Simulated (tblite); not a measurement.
## Run report: C$_{4}$H$_{10}$S, geometry relaxation

C$_{4}$H$_{10}$S, computed with GFN2-xTB geometry optimisation, gas phase (tblite 0.8.0).

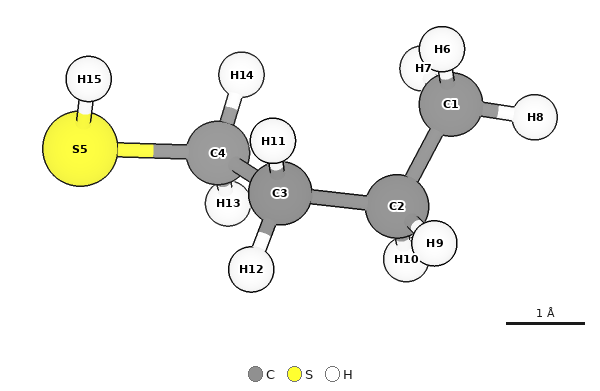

Figure 1. The starting structure (ball-and-stick view, seen at a tilt; atoms are numbered from 1 in the order of the input). Bond lengths as drawn: C–C 1.51 to 1.54 Å, C–H 1.08 to 1.11 Å, C–S 1.81 Å and H–S 1.35 Å.

Input file:
```
{"job": {"xc": "GFN2-xTB", "basis": "xTB", "kind": "relax"}, "charge": 0, "multiplicity": 1}
C     -1.673600     0.712600     0.316400
C     -1.061600    -0.367500    -0.552400
C      0.473100    -0.250800    -0.672300
C      1.195000    -0.450500     0.639100
S      2.993800    -0.423900     0.402500
H     -1.419000     1.710000    -0.053500
H     -1.363800     0.637600     1.357100
H     -2.767200     0.634100     0.300400
H     -1.493100    -0.323000    -1.544000
H     -1.320300    -1.356500    -0.128900
H      0.706600     0.735900    -1.094300
H      0.794400    -0.999300    -1.403500
H      0.924300    -1.423800     1.095300
H      0.946600     0.323800     1.365600
H      3.060500     0.849200    -0.049600
```

The first line tells a small driver script what to run in tblite; the rest is the geometry in Å.

Command:
```bash
OMP_NUM_THREADS=1 python <driver script> task.json out
```

Output:
```
step      E/eV     max force
  0    -460.01765    0.833
  1    -460.04317    0.267
  2    -460.04795    0.205
  3    -460.05218    0.177
  4    -460.05379    0.151
  5    -460.05529    0.078
  6    -460.05585    0.059
  7    -460.05616    0.046
  8    -460.05635    0.041
  9    -460.05649    0.027
 10    -460.05649    0.027
 11    -460.05654    0.027
 12    -460.05665    0.027
 13    -460.05671    0.024
 14    -460.05685    0.026
 15    -460.05695    0.023
 16    -460.05704    0.024
 17    -460.05711    0.019
 18    -460.05717    0.017
 19    -460.05722    0.014
 20    -460.05726    0.013
 21    -460.05729    0.013
 22    -460.05732    0.014
 23    -460.05736    0.016
 24    -460.05738    0.019
 25    -460.05742    0.019
 26    -460.05747    0.020
 27    -460.05753    0.020
 28    -460.05758    0.016
 29    -460.05761    0.015
 30    -460.05763    0.012
 31    -460.05765    0.012
 32    -460.05767    0.009
 33    -460.05768    0.008
 34    -460.05770    0.011
 35    -460.05771    0.015
 36    -460.05774    0.017
 37    -460.05778    0.017
 38    -460.05781    0.014
 39    -460.05783    0.010
 40    -460.05785    0.010
 41    -460.05786    0.010
 42    -460.05788    0.012
 43    -460.05790    0.012
 44    -460.05792    0.010
 45    -460.05793    0.009
 46    -460.05794    0.008
 47    -460.05795    0.006
 48    -460.05796    0.005
 49    -460.05797    0.006
 50    -460.05797    0.005
 51    -460.05797    0.005
 52    -460.05798    0.005
 53    -460.05798    0.006
 54    -460.05799    0.007
 55    -460.05800    0.007
 56    -460.05800    0.008
 57    -460.05801    0.010
 58    -460.05802    0.007
 59    -460.05802    0.006
 60    -460.05803    0.005
 61    -460.05803    0.004
```

Trajectory as extended XYZ (Å, eV, eV/Å), 7 of the 12 frames kept, from step=0 to step=61:
```
15
Properties=species:S:1:pos:R:3:forces:R:3 step=0 energy=-460.01765
C    -1.6736    0.7126    0.3164   -0.4810   0.3800   0.0730
C    -1.0616   -0.3675   -0.5524    0.3520  -0.4960   0.5080
C     0.4731   -0.2508   -0.6723   -0.6710   0.0610  -0.4900
C     1.1950   -0.4505    0.6391   -0.3960  -0.2930   0.3700
S     2.9938   -0.4239    0.4025    0.2580   0.2440  -0.0620
H    -1.4190    1.7100   -0.0535    0.0440  -0.1690   0.0560
H    -1.3638    0.6376    1.3571    0.0750  -0.0340  -0.0870
H    -2.7672    0.6341    0.3004    0.2220  -0.0160  -0.0100
H    -1.4931   -0.3230   -1.5440   -0.0570   0.0620  -0.2660
H    -1.3203   -1.3565   -0.1289    0.1480   0.3260  -0.1490
H     0.7066    0.7359   -1.0943    0.0500  -0.1070   0.1360
H     0.7944   -0.9993   -1.4035    0.1500   0.0170   0.1360
H     0.9243   -1.4238    1.0953    0.3380   0.3720  -0.3100
H     0.9466    0.3238    1.3656    0.0170   0.0530  -0.0440
H     3.0605    0.8492   -0.0496   -0.0500  -0.4000   0.1380
15
Properties=species:S:1:pos:R:3:forces:R:3 step=11 energy=-460.05654
C    -1.6866    0.7185    0.3180   -0.0010   0.0040   0.0020
C    -1.0650   -0.3730   -0.5459   -0.0080   0.0020   0.0080
C     0.4534   -0.2478   -0.6807   -0.0130   0.0030  -0.0060
C     1.1825   -0.4429    0.6385   -0.0060   0.0020  -0.0090
S     2.9957   -0.4269    0.4113    0.0120   0.0010   0.0140
H    -1.4129    1.7037   -0.0539    0.0000  -0.0020  -0.0070
H    -1.3594    0.6366    1.3514   -0.0020  -0.0040   0.0000
H    -2.7709    0.6362    0.3014    0.0030   0.0050  -0.0010
H    -1.4992   -0.3209   -1.5471    0.0010  -0.0130   0.0080
H    -1.3114   -1.3514   -0.1275    0.0050   0.0000  -0.0020
H     0.7016    0.7368   -1.0870   -0.0110   0.0000  -0.0020
H     0.8091   -1.0000   -1.3889    0.0070   0.0130  -0.0050
H     0.9614   -1.4188    1.0700   -0.0040   0.0050  -0.0020
H     0.9391    0.3346    1.3610   -0.0080  -0.0130   0.0080
H     3.0582    0.8232   -0.0425    0.0250  -0.0040  -0.0080
15
Properties=species:S:1:pos:R:3:forces:R:3 step=22 energy=-460.05732
C    -1.6878    0.7180    0.3170   -0.0010   0.0040   0.0010
C    -1.0663   -0.3760   -0.5434    0.0090  -0.0020   0.0010
C     0.4512   -0.2422   -0.6825    0.0130   0.0030   0.0040
C     1.1809   -0.4397    0.6363    0.0120  -0.0040   0.0020
S     2.9974   -0.4283    0.4246   -0.0100  -0.0040  -0.0040
H    -1.4108    1.7011   -0.0573   -0.0030   0.0080  -0.0070
H    -1.3615    0.6379    1.3506   -0.0010  -0.0030   0.0090
H    -2.7720    0.6391    0.2999   -0.0050  -0.0020  -0.0030
H    -1.5034   -0.3315   -1.5433   -0.0030  -0.0060  -0.0020
H    -1.3065   -1.3536   -0.1201    0.0040  -0.0030   0.0040
H     0.6915    0.7455   -1.0853   -0.0010   0.0060   0.0010
H     0.8119   -0.9887   -1.3941   -0.0010   0.0060  -0.0050
H     0.9607   -1.4189    1.0613   -0.0100   0.0050   0.0060
H     0.9319    0.3317    1.3638    0.0030  -0.0060  -0.0050
H     3.0784    0.8135   -0.0494   -0.0060  -0.0020  -0.0010
15
Properties=species:S:1:pos:R:3:forces:R:3 step=33 energy=-460.05768
C    -1.6899    0.7179    0.3150   -0.0020   0.0020   0.0000
C    -1.0633   -0.3777   -0.5401    0.0010   0.0010   0.0000
C     0.4529   -0.2347   -0.6827    0.0030   0.0050   0.0020
C     1.1810   -0.4402    0.6355    0.0040   0.0000   0.0030
S     2.9965   -0.4387    0.4250    0.0030  -0.0050  -0.0050
H    -1.4142    1.7006   -0.0617   -0.0040   0.0020  -0.0070
H    -1.3670    0.6422    1.3501    0.0000  -0.0020   0.0010
H    -2.7740    0.6364    0.2942   -0.0030  -0.0020   0.0010
H    -1.5045   -0.3441   -1.5386    0.0000  -0.0010   0.0000
H    -1.2938   -1.3540   -0.1082   -0.0060  -0.0010  -0.0040
H     0.6881    0.7576   -1.0767   -0.0020   0.0080   0.0010
H     0.8164   -0.9720   -1.4024   -0.0010  -0.0040   0.0070
H     0.9515   -1.4176    1.0596    0.0030  -0.0030   0.0000
H     0.9358    0.3316    1.3634    0.0010   0.0010   0.0030
H     3.0800    0.8006   -0.0546    0.0030  -0.0010  -0.0020
15
Properties=species:S:1:pos:R:3:forces:R:3 step=38 energy=-460.05781
C    -1.6936    0.7182    0.3129    0.0020  -0.0060  -0.0030
C    -1.0631   -0.3778   -0.5393    0.0010   0.0010   0.0010
C     0.4531   -0.2296   -0.6797   -0.0060  -0.0040   0.0040
C     1.1822   -0.4396    0.6375    0.0000   0.0000  -0.0030
S     2.9969   -0.4462    0.4192    0.0050   0.0010   0.0010
H    -1.4201    1.7007   -0.0667   -0.0120  -0.0070   0.0000
H    -1.3695    0.6454    1.3482   -0.0040   0.0020  -0.0070
H    -2.7777    0.6328    0.2925    0.0080   0.0030   0.0020
H    -1.5034   -0.3489   -1.5385    0.0050   0.0080   0.0040
H    -1.2916   -1.3543   -0.1063    0.0000   0.0060   0.0000
H     0.6859    0.7648   -1.0710   -0.0020  -0.0080   0.0060
H     0.8195   -0.9653   -1.3999   -0.0050   0.0070  -0.0010
H     0.9496   -1.4176    1.0589    0.0060   0.0060   0.0030
H     0.9433    0.3315    1.3686   -0.0020  -0.0030  -0.0050
H     3.0840    0.7939   -0.0584    0.0030  -0.0060   0.0000
15
Properties=species:S:1:pos:R:3:forces:R:3 step=49 energy=-460.05797
C    -1.6988    0.7179    0.3107    0.0020  -0.0010   0.0000
C    -1.0628   -0.3772   -0.5378    0.0020  -0.0020  -0.0030
C     0.4531   -0.2262   -0.6760    0.0040   0.0010   0.0020
C     1.1850   -0.4403    0.6389    0.0050   0.0010   0.0000
S     2.9997   -0.4542    0.4163   -0.0030  -0.0020   0.0030
H    -1.4327    1.7002   -0.0739   -0.0040   0.0020   0.0000
H    -1.3730    0.6516    1.3455    0.0010   0.0020   0.0030
H    -2.7822    0.6261    0.2919    0.0010  -0.0020   0.0020
H    -1.4995   -0.3488   -1.5384   -0.0050   0.0010  -0.0030
H    -1.2909   -1.3536   -0.1050    0.0000  -0.0010   0.0010
H     0.6834    0.7708   -1.0616    0.0030  -0.0020  -0.0010
H     0.8199   -0.9566   -1.4012   -0.0010   0.0010   0.0020
H     0.9517   -1.4174    1.0619   -0.0030   0.0030  -0.0040
H     0.9504    0.3315    1.3707   -0.0010  -0.0010  -0.0010
H     3.0922    0.7843   -0.0639   -0.0010   0.0000  -0.0010
15
Properties=species:S:1:pos:R:3:forces:R:3 step=61 energy=-460.05803
C    -1.7010    0.7177    0.3104    0.0010   0.0000   0.0000
C    -1.0612   -0.3753   -0.5379   -0.0030  -0.0010  -0.0010
C     0.4547   -0.2235   -0.6755   -0.0030   0.0000  -0.0010
C     1.1854   -0.4399    0.6396   -0.0020   0.0010   0.0000
S     2.9998   -0.4586    0.4189    0.0040   0.0000   0.0000
H    -1.4448    1.7013   -0.0779    0.0010   0.0000   0.0000
H    -1.3708    0.6570    1.3442    0.0020   0.0010   0.0000
H    -2.7838    0.6174    0.2963    0.0030  -0.0010   0.0020
H    -1.4986   -0.3474   -1.5383    0.0010  -0.0010  -0.0030
H    -1.2878   -1.3522   -0.1051    0.0000  -0.0020  -0.0010
H     0.6861    0.7734   -1.0606   -0.0010   0.0010   0.0010
H     0.8215   -0.9538   -1.4007    0.0000   0.0010  -0.0010
H     0.9489   -1.4169    1.0609   -0.0010   0.0010   0.0020
H     0.9518    0.3316    1.3720   -0.0020   0.0010   0.0010
H     3.0955    0.7771   -0.0682   -0.0010  -0.0010   0.0010
```

Summary:

```json
{"quantity": "outcome", "value": "converged"}
{"quantity": "total energy", "value": "−460.0580 eV"}
{"quantity": "hardware", "value": "1 CPU thread, shared host"}
{"quantity": "peak memory", "value": "0.24 GiB"}
```

Time and hardware: the GFN2-xTB geometry optimisation behind this (15 atoms in its input) took 0.19 s (wall time) on one thread of Arm Neoverse V2. The machine was shared, so the time is rough.
